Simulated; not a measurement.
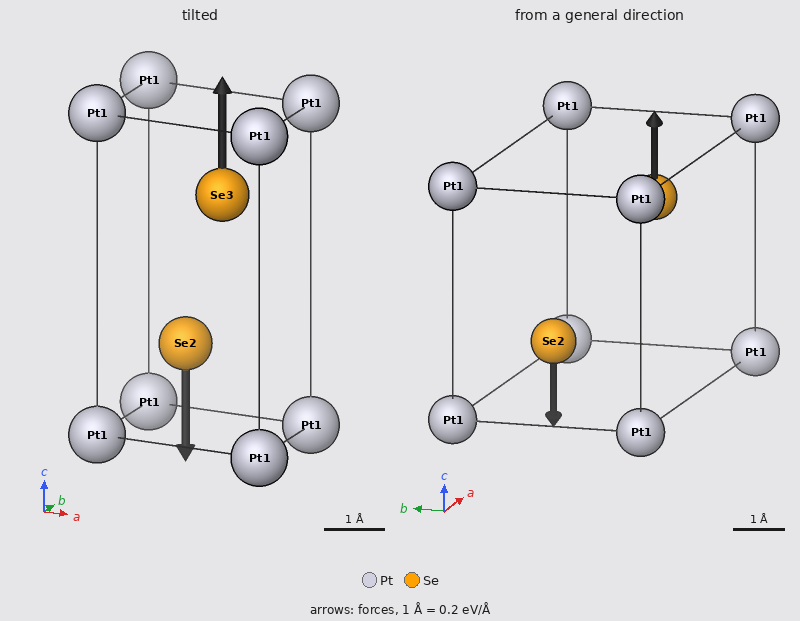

A spheres-only picture of a crystal structure, seen slightly off an axis and from a general direction. One simulation cell is framed, with atoms on its boundary repeated. The arrows are the computed forces on the atoms.

System: PtSe2. Results below were computed with DFT, HSE06, plane waves, PAW; the settings were plane-wave cutoff 420 eV, k-grid 6×6×4, Fermi-Dirac smearing of 0.02 eV, no spin polarisation.

### Judging by the arrows, is the geometry relaxed?

No. The atoms still feel forces of up to about 0.32 eV/Å, far above a usual threshold of 0.01 to 0.03 eV/Å.

### Which atom has the biggest force on it?

Se2 and Se3, about 0.32 eV/Å.

The cell started as a structure type filled with these elements by a generator (whether the compound takes this form wasn't checked). The cell was then strained or its atoms displaced on purpose. A calculation with the program used it as input.

Run time: the HSE06 single point behind this (3 atoms in its input) needed 93 s of wall time on one NVIDIA H100 GPU, with 2 threads of AMD EPYC 7R13 (Zen 3). The host was shared, and the program was a development build.
